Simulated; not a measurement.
# Atoms in GeI₂

GeI₂ (space group Fm3̄m, No. 225), a = 7.392 Å. Cell and atoms were relaxed with PBEsol.

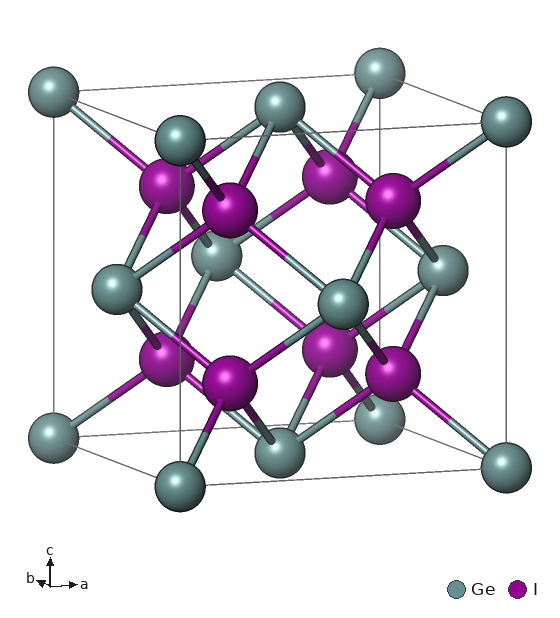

Thin lines mark the conventional cell.

Each Ge has eight I neighbours, 3.20 Å away, at the corners of a regular cube. Around each I lie four Ge, at the corners of a regular tetrahedron, 3.20 Å away. Taken together, the bonds run through the whole crystal in three dimensions.

The conventional cell holds 4 formula units in 404.0 Å³, which makes a density of 5.37 g/cm³. This arrangement was built for the calculation; it isn't taken from a measured crystal.

Cost of the run (cell relaxation, PBEsol, GeI2, 3 atoms, k-mesh 8×8×8, cutoff 420 eV): 4.3 s of wall time on 4 threads of Arm Neoverse V2, shared host.
